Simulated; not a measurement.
AlGa7As8, 64 atoms, a = 11.32 Å, b = 11.32 Å, c = 11.32 Å, α = 90.00°, β = 90.00°, γ = 90.00°.

Space group F-43m; a generated structure, not necessarily the stable one.

The calculation used an electronic-structure code, DFT PBEsol, scalar-relativistic, plane waves, PAW.

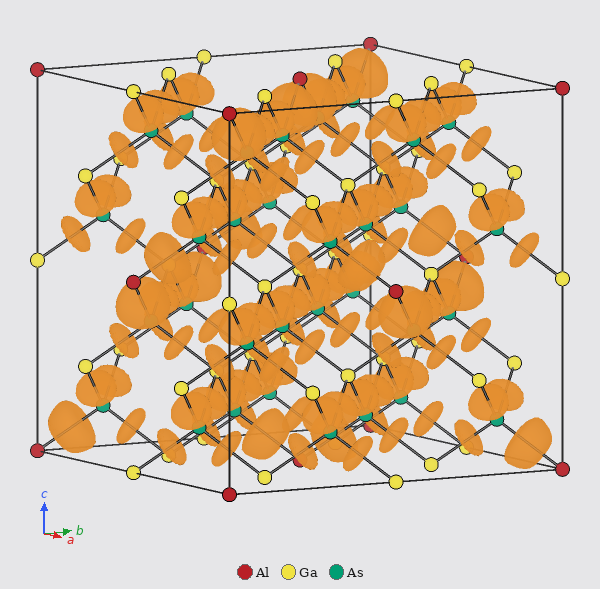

AlGa7As8. Isosurface of the electron localisation function at 0.7 (orange), seen at an oblique angle. Core shells and regions of very low density are left out. Sticks mark near contacts.

Core electrons are frozen (PAW), and the valence fields are smoothed inside the atomic spheres.

> Describe the localisation domains.

The surface consists of 16 regions between bonded Al–As atoms (shared pairs) and 112 regions between bonded As–Ga atoms (shared pairs), counted in one cell of 64 atoms. Any copies at cell faces, edges or corners count once.

Values along some short contacts:
Ga–As (2.45 Å): the ELF peaks at about 0.80 between the atoms: localised, covalent bonding. Al–As (2.45 Å): the ELF peaks at about 0.95 between the atoms: a covalent bond.

Time and hardware: the run behind this (16 atoms in its input) took 27 s (wall time) on 4 threads of Intel Xeon at 2.7 GHz, with a peak memory of 1.4 GiB. The host was shared, so the time is rough. The program was a development build.
